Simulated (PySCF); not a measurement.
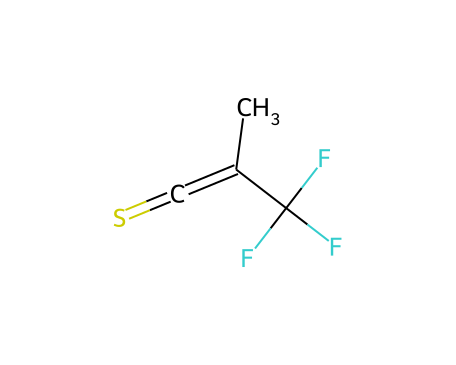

Source: calculation with PySCF.

### Transcribe the drawing into SMILES.

CC(=C=S)C(F)(F)F

### Give the formula, hydrogens included.

C4H3F3S.

### An optimisation with GFN2-xTB gave a structure of which point group?

Cs.

Timing: the TDDFT wB97X-D/def2-SVPD run behind this (11 atoms in its input) took 40 s of wall time on one thread (processor not recorded).
